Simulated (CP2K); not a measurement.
# C2H5B3 (closo-1,2-C2B3) at PM3

Aim: the energy difference between two shapes of C2H5B3 (closo-1,2-C2B3) at PM3, from 2 runs. 

The results are computed with CP2K 2026.2.

2 further runs of the same task are left out: 2 set aside as unsound or not needed.

### 1 The structure to begin with

C2H5B3 has 10 atoms, charge 0, and is taken as a singlet. The coordinates come from a GFN2-xTB relaxation.

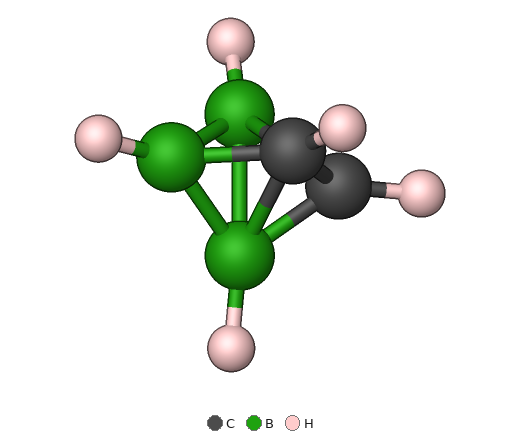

Viewed from a chosen angle; carbon dark grey, boron green, hydrogen pink.

### 2 Energy and forces at PM3

Contents of molecule.inp:

```
&global
    project_name molecule
    run_type ENERGY_FORCE
    print_level MEDIUM
&end
&force_eval
    method QS
    &dft
        charge 0
        multiplicity 1
        &qs
            method PM3
            eps_default 1.0E-10
            &se
                &coulomb
                    cutoff [angstrom] 50
                    rc_range [angstrom] 0
                &end
                &exchange
                    cutoff [angstrom] 50
                    rc_range [angstrom] 0
                &end
            &end
        &end
        &poisson
            periodic NONE
            poisson_solver ANALYTIC
        &end
        &scf
            scf_guess ATOMIC
            eps_scf 1.0E-07
            max_scf 30
            &ot ON
                minimizer CG
                preconditioner FULL_SINGLE_INVERSE
            &end
            &outer_scf
                eps_scf 1.0E-07
                max_scf 5
            &end
        &end
        &print
            &moments
                periodic F
                reference COM
                max_moment 1
            &end
            &mo_cubes
                nlumo 1
                nhomo -1
                write_cube F
            &end
            &hirshfeld OFF
            &end
        &end
    &end
    &subsys
        &cell
            abc [angstrom] 15.2 15 14.9
            periodic NONE
        &end
        &coord
            C      7.745365     8.189295     8.126045
            B      8.324815     6.788245     7.273475
            C      8.328675     8.247915     6.768215
            B      6.899065     6.914335     8.103145
            B      6.861625     7.771525     6.687485
            H      7.950415     8.939245     8.871475
            H      9.188845     6.013775     7.262355
            H      8.989515     8.986225     6.359575
            H      6.232775     6.401695     8.908165
            H      6.011155     8.144895     5.991835
        &end
    &end
    &print
        &forces ON
        &end
    &end
&end
```

Command:

```
OMP_NUM_THREADS=1 cp2k.psmp molecule.inp > molecule.out
```

Log:

```text
CP2K| version string:                                       CP2K version 2026.2
[...]
 GLOBAL| Method name                                                        CP2K
[...]
 GLOBAL| Run type                                                   ENERGY_FORCE
[...]
                             - Atoms:                                         10
[...]
                             - Spherical basis functions:                     25
[...]
 Number of electrons:                                                         22
[...]
     1 OT CG       0.80E-01    0.0     0.31725851       -13.2757448162 -1.33E+01
[...]
    22 OT CG       0.28E+00    0.0     0.00000008       -17.8147142883 -1.18E-12
  *** SCF run converged in    22 steps ***
  Core-core repulsion energy [eV]:                           1305.45147938846367
  Core Hamiltonian energy [eV]:                              -718.16388630270569
  Two-electron integral energy [eV]:                        -2144.10124375885425
  Electronic energy [eV]:                                   -1790.21450818213270
  Total energy [eV]:                                         -484.76302879366909
  Atomic reference energy [eV]:                               487.92722771021062
  Heat of formation [kcal/mol]:                                72.96816624580261
[...]
 SE_DIPOLE| Moment [Debye]         -1.04034238      -1.47615946       0.12304303
 SE_DIPOLE| Derivative [a.u.]       0.00000000       0.00000000       0.00000000
 *** WARNING in qs_scf_post_se.F:140 :: Printing of MO cube files not ***
 *** implemented for Semi-Empirical method.                           ***
 ENERGY| Total FORCE_EVAL ( QS ) energy [hartree]            -17.814714288295189
 FORCES| Atomic forces [hartree/bohr]
 FORCES|   Atom     x               y               z               |f|
 FORCES|      1  9.62154537E-03  1.37492449E-02 -8.67968041E-04   1.68038460E-02
 FORCES|      2  1.63712310E-02 -6.73826509E-03 -1.16389196E-02   2.11869269E-02
 FORCES|      3 -2.18969972E-02 -1.24655279E-02  3.35184235E-02   4.19327150E-02
 FORCES|      4  1.29863882E-02  1.89921219E-02 -8.90345837E-04   2.30247625E-02
 FORCES|      5 -3.77164089E-03  6.68907959E-03 -1.95885079E-02   2.10399312E-02
 FORCES|      6 -2.96324155E-03  5.01844214E-04  8.24328390E-03   8.77407417E-03
 FORCES|      7  5.49476247E-03 -1.28617227E-02  1.18125625E-03   1.40360854E-02
 FORCES|      8  3.64541758E-03  7.59244061E-04 -7.92835186E-03   8.75923993E-03
 FORCES|      9 -6.95542059E-03 -7.96029504E-03  4.02961831E-03   1.13129128E-02
 FORCES|     10 -1.25320444E-02 -6.65723948E-04 -6.05848871E-03   1.39355879E-02
 FORCES| Sum    -4.16333634E-17  2.08166817E-16 -3.05311332E-16
 FORCES| Total atomic force                                       3.71862569E-16
[...]
```

Wall time 1.4 s (1 thread of Intel Xeon 6975P-C (Granite Rapids), shared host); peak memory 0.18 GiB.

### 3 The distorted shape at the same level

Contents of run.inp:

```
&GLOBAL
 PROJECT run
 RUN_TYPE ENERGY_FORCE
 PRINT_LEVEL MEDIUM
&END GLOBAL

&FORCE_EVAL
 METHOD QS
 &DFT
  CHARGE 0
  MULTIPLICITY 1
  &QS
   METHOD PM3
   EPS_DEFAULT 1.0E-10
   &SE
    &COULOMB
     CUTOFF [angstrom] 50
     RC_RANGE [angstrom] 0
    &END COULOMB
    &EXCHANGE
     CUTOFF [angstrom] 50
     RC_RANGE [angstrom] 0
    &END EXCHANGE
   &END SE
  &END QS
  &POISSON
   PERIODIC NONE
   POISSON_SOLVER ANALYTIC
  &END POISSON
  &SCF
   SCF_GUESS ATOMIC
   EPS_SCF 1.0E-07
   MAX_SCF 30
   &OT ON
    MINIMIZER CG
    PRECONDITIONER FULL_SINGLE_INVERSE
   &END OT
   &OUTER_SCF
    EPS_SCF 1.0E-07
    MAX_SCF 5
   &END OUTER_SCF
  &END SCF
  &PRINT
   &MOMENTS
    PERIODIC F
    REFERENCE COM
    MAX_MOMENT 1
   &END MOMENTS
   &MO_CUBES
    NLUMO 1
    NHOMO -1
    WRITE_CUBE F
   &END MO_CUBES
   &HIRSHFELD OFF
   &END HIRSHFELD
  &END PRINT
 &END DFT
 &SUBSYS
  &CELL
   ABC [angstrom] 15.1 15 14.9
   PERIODIC NONE
  &END CELL
  &COORD
   C      7.678490     8.224560     8.133260
   B      8.266251     6.893293     7.203498
   C      8.253714     8.217498     6.688548
   B      6.942066     7.012788     8.022180
   B      6.860442     7.840710     6.669926
   H      7.944372     8.984790     8.869118
   H      9.079214     6.004832     7.159450
   H      8.931362     8.995168     6.345906
   H      6.158297     6.490346     8.878042
   H      6.020786     8.149874     6.021958
  &END COORD
 &END SUBSYS
 &PRINT
  &FORCES ON
  &END FORCES
 &END PRINT
&END FORCE_EVAL
```

Command:

```
OMP_NUM_THREADS=1 cp2k.psmp -i run.inp -o run.out
```

Log:

```text
CP2K| version string:                                       CP2K version 2026.2
[...]
 GLOBAL| Method name                                                        CP2K
[...]
 GLOBAL| Run type                                                   ENERGY_FORCE
[...]
                             - Atoms:                                         10
[...]
                             - Spherical basis functions:                     25
[...]
 Number of electrons:                                                         22
[...]
     1 OT CG       0.80E-01    0.0     0.32159739       -13.1504097449 -1.32E+01
[...]
    19 OT CG       0.26E+00    0.0     0.00000008       -17.7802088433 -8.38E-13
  *** SCF run converged in    19 steps ***
  Core-core repulsion energy [eV]:                           1325.92769859155624
  Core Hamiltonian energy [eV]:                              -720.71525124830180
  Two-electron integral energy [eV]:                        -2178.07307045539346
  Electronic energy [eV]:                                   -1809.75178647599864
  Total energy [eV]:                                         -483.82408788444224
  Atomic reference energy [eV]:                               487.92722771021062
  Heat of formation [kcal/mol]:                                94.62065970987823
[...]
 SE_DIPOLE| Moment [Debye]         -1.24929802      -1.74533113       0.05964981
 SE_DIPOLE| Derivative [a.u.]       0.00000000       0.00000000       0.00000000
 *** WARNING in qs_scf_post_se.F:140 :: Printing of MO cube files not ***
 *** implemented for Semi-Empirical method.                           ***
 ENERGY| Total FORCE_EVAL ( QS ) energy [hartree]            -17.780208843288182
 FORCES| Atomic forces [hartree/bohr]
 FORCES|   Atom     x               y               z               |f|
 FORCES|      1  4.30768578E-02  5.04363485E-02 -3.13552390E-03   6.64023527E-02
 FORCES|      2  6.65239499E-02 -1.00799817E-01 -4.18910703E-03   1.20845305E-01
 FORCES|      3  4.41484295E-02  9.30835257E-02  1.79925678E-02   1.04581830E-01
 FORCES|      4 -8.01788110E-02 -5.34020378E-02  7.92549401E-02   1.24746803E-01
 FORCES|      5 -3.49731243E-02 -1.93366031E-03 -2.56199790E-02   4.33963338E-02
 FORCES|      6 -5.40883212E-03 -4.69597115E-03 -1.05465649E-03   7.24015955E-03
 FORCES|      7 -8.12373776E-03  4.92781888E-03  2.13761305E-03   9.73898884E-03
 FORCES|      8 -9.65949955E-04 -5.83913470E-03 -1.07741073E-02   1.22926784E-02
 FORCES|      9  1.95402046E-02  6.70765783E-03 -2.49430982E-02   3.23878128E-02
 FORCES|     10 -4.36389867E-02  1.15152705E-02 -2.96686489E-02   5.40110298E-02
 FORCES| Sum     4.16333634E-17  2.42861287E-16  6.38378239E-16
 FORCES| Total atomic force                                       6.84281899E-16
[...]
```

Run time: 1.5 s. Hardware: 1 thread of Intel Xeon 6975P-C (Granite Rapids), shared host; peak memory 0.18 GiB.

### 4 Summary of results

At PM3:

| quantity | value |
| --- | --- |
| first shape: total energy | -17.81471 Eh |
| first shape: dipole moment | 1.81 D |
| first shape: heat of formation at this unrelaxed shape | 73.0 kcal/mol |
| first shape: largest force on an atom | 2.156 eV/Å |
| distorted shape: total energy | -17.78021 Eh |
| distorted shape: dipole moment | 2.15 D |
| distorted shape: heat of formation at this unrelaxed shape | 94.6 kcal/mol |
| distorted shape: largest force on an atom | 6.415 eV/Å |
| energy change with the atoms displaced | 0.939 eV |

What this shows: With the atoms displaced the energy rises by 0.94 eV (90.6 kJ/mol). The first shape isn't relaxed at this level, so the change isn't measured from a minimum. The largest force (first shape) is 2.16 eV/Å: the shape isn't a stationary point for this species at this level.
